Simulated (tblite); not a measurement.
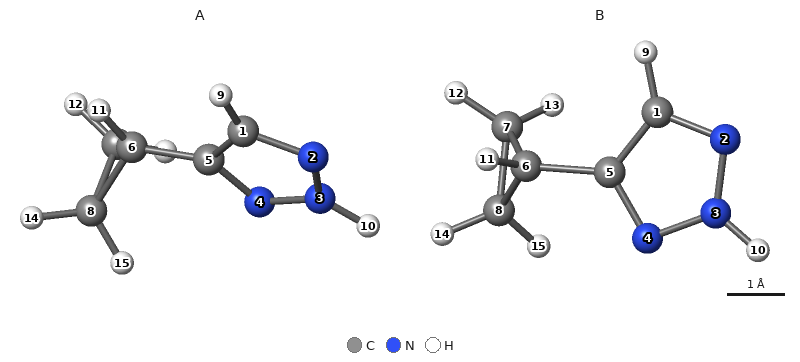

Two geometries of C5H7N3, drawn at one scale. One is the start of a relaxation, the other its converged end. Style: ball-and-stick. Shown at a tilt.

The calculation used GFN2-xTB geometry optimisation, gas phase in tblite. 

Q: Which of the two is the end point?

A: Structure A is the relaxed one. After 88 geometry steps the energy has fallen by 0.313 eV. H9 moves most after the best rigid fit: 1.68 Å. Largest moves by element: H 1.68 Å, N 1.06 Å, C 0.82 Å. Near-neighbour distances that change, for instance: C5–C6 1.546 → 1.462 Å, N3–N4 1.355 → 1.315 Å, N4–C5 1.352 → 1.330 Å, N2–N3 1.328 → 1.312 Å. Among the angles between lasting bonds that change: N3–N4–C5 100.3° → 104.6°, N2–N3–N4 118.3° → 115.4°, C6–C7–H13 119.8° → 116.9°. Groups turn about C5–C6 by about 80°. The run took 0.38 s on 1 thread of Arm Neoverse V2, with other jobs on the host.
